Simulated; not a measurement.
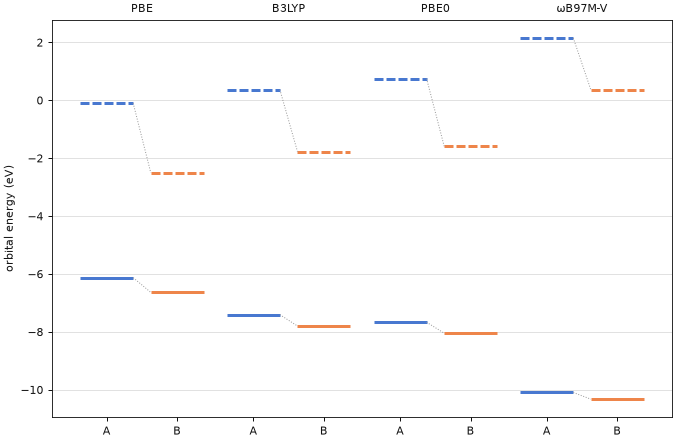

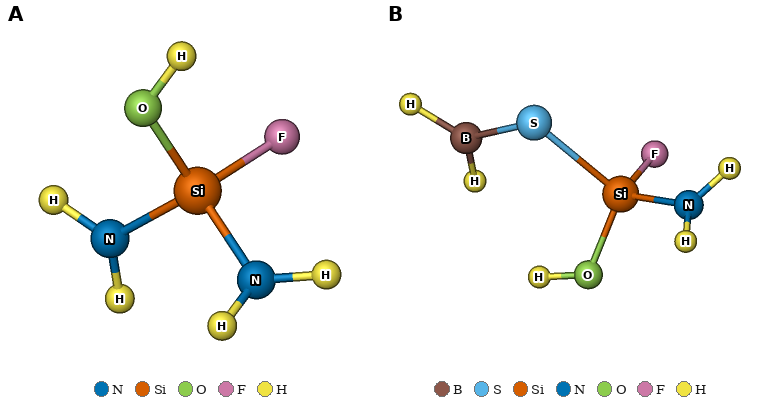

One change: A, SiN₂H₅OF (SMILES N[Si](N)(O)F), becomes B, BSiNH₅SOF (SMILES BS[Si@@](N)(O)F). NH₂ on Si is replaced by BH₂S (bound through S). HOMO (solid) and LUMO (dashed) computed in def2-TZVPP at PBE0-D4/def2-TZVP geometries, both minima by their frequencies, gas phase. Empty levels above zero depend strongly on the basis.

Q: What does the change do to HOMO and LUMO?

A: PBE: the HOMO falls by 0.51 eV, the LUMO falls by 2.40 eV, and the separation goes from 6.03 to 4.13 eV. B3LYP: the HOMO falls by 0.39 eV, the LUMO falls by 2.14 eV, and the separation goes from 7.77 to 6.03 eV. PBE0: the HOMO falls by 0.38 eV, the LUMO falls by 2.34 eV, and the separation goes from 8.41 to 6.46 eV. ωB97M-V: the HOMO falls by 0.23 eV, the LUMO falls by 1.80 eV, and the separation goes from 12.25 to 10.68 eV.

Q: Do the functionals agree on the effect?

A: They agree on the direction for both levels; the HOMO shift lies between −0.51 and −0.23 eV and the LUMO shift between −2.40 and −1.80 eV, while the separations themselves differ by up to 6.5 eV between functionals.

Note: one conformer of each flexible molecule.
